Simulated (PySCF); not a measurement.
C$_{2}$H$_{10}$OSi$_{3}$

Input

```
{"job": {"kind": "uv", "xc": "B3LYP", "basis": "def2-SVPD", "nstates": 8, "ntriplets": 3}, "charge": 0, "multiplicity": 1}
O     -0.725808    -2.023652     1.185853
C      0.045649    -1.088302     1.162801
C      0.015643    -0.088200     0.107933
Si     1.707444    -0.102915    -0.776598
Si    -1.433424    -0.706437    -0.993020
Si    -0.312240     1.617956     0.899482
H      0.805036    -0.974138     1.961364
H      1.706397     0.937254    -1.803399
H      2.771516     0.159625     0.197535
H      1.936155    -1.414433    -1.384394
H     -2.676023    -0.686552    -0.230628
H     -1.544387     0.250564    -2.104434
H     -1.123252    -2.022900    -1.537131
H     -0.328429     2.623444    -0.161339
H      0.745959     1.926174     1.866215
H     -1.597833     1.601458     1.598349
```

Command:

```sh
OMP_NUM_THREADS=1 python probes_run.py task.json out
```

Geometry: GFN2-xTB.

Theory: B3LYP/def2-SVPD, SCF density, gas phase in PySCF 2.14.0.

What will maps of the electron density and electron localisation function show?

C–O (1.21 Å): ρ is about 3.3 e/Å³ halfway; the ELF peaks at about 0.85 between the atoms: a short, multiple covalent bond.
C–C (1.45 Å): the density is about 1.9 e/Å³ at the midpoint; the ELF peaks at about 0.95 between the atoms, as expected for a covalent bond.
C–Si (1.92 Å): ρ is about 0.87 e/Å³ halfway; the ELF peaks at about 0.95 between the atoms: a covalent bond.
C–H (1.11 Å): the density is about 2 e/Å³ at the midpoint; the ELF climbs to about 1 towards the hydrogen, as it does in any bond to H; an ordinary covalent bond to hydrogen.

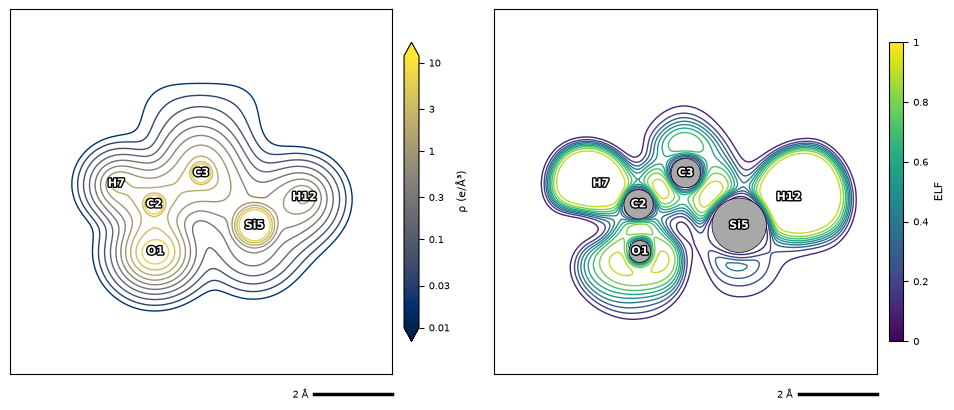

Computed electron density and electron localisation function on the plane of atoms C3, C2 and H7, in this order. Grey discs cover the atomic cores in the ELF map. 

Timing: the TDDFT B3LYP/def2-SVPD run behind this (16 atoms in its input) took 75 s of wall time on one thread of Arm Neoverse N1, with a peak memory of 0.87 GiB. The host was shared, so the time is rough.
